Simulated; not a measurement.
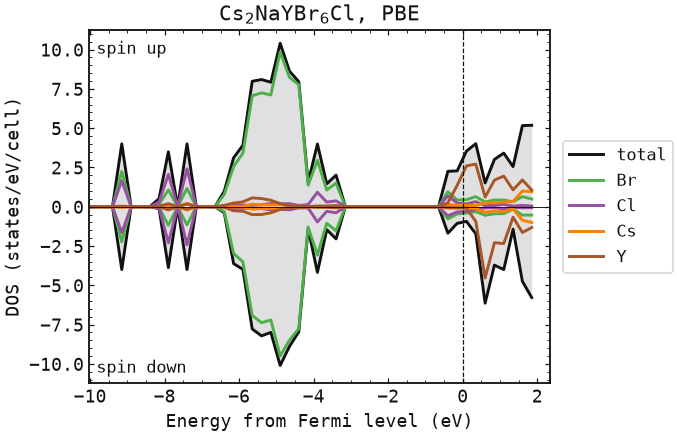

Density of states. Energies are counted from the Fermi level. The partial curves are projected on Löwdin-orthogonalised atomic shells. Spin-down states are drawn negative.

Calculation on Cs₂NaYBr₆Cl (defect cell), 11 atoms in the cell, cell charge −1 e.

Computed with an electronic-structure code: DFT with PBE, PAW plane waves, spin-polarised, 3×3×3 k mesh, Fermi-Dirac smearing of 0.1 eV.

Metal or insulator, and how many states lie at the Fermi level?

Answer. It is a metal. The density of states at the Fermi level is about 3.9 per eV and cell (mean within 0.25 eV), or 0.36 per atom.

What carries the states at the Fermi level?

Answer. By projected weight, the states within 0.3 eV of the Fermi level are Y (55 %), Br (25 %) and Cl (15 %).

How spin-polarised are the states at the Fermi level?

Answer. At the Fermi level spin up gives about 2.9 and spin down about 1 states per eV, a polarisation (up − down)/(up + down) of about 0.5.

What do the unequal spin channels mean for the moment?

Answer. The two spin channels differ: the cell has a net moment of 0.6 μB, with spin up in the majority.

The atoms aren't at rest in this cell (largest force 8.7 eV/Å), so the relaxed material can differ. The cell carries a charge of -1 e on a uniform background.

Run time: the run behind this (11 atoms in its input) needed 1.9 min of wall time on 2 threads (processor not recorded). The program was a development build.
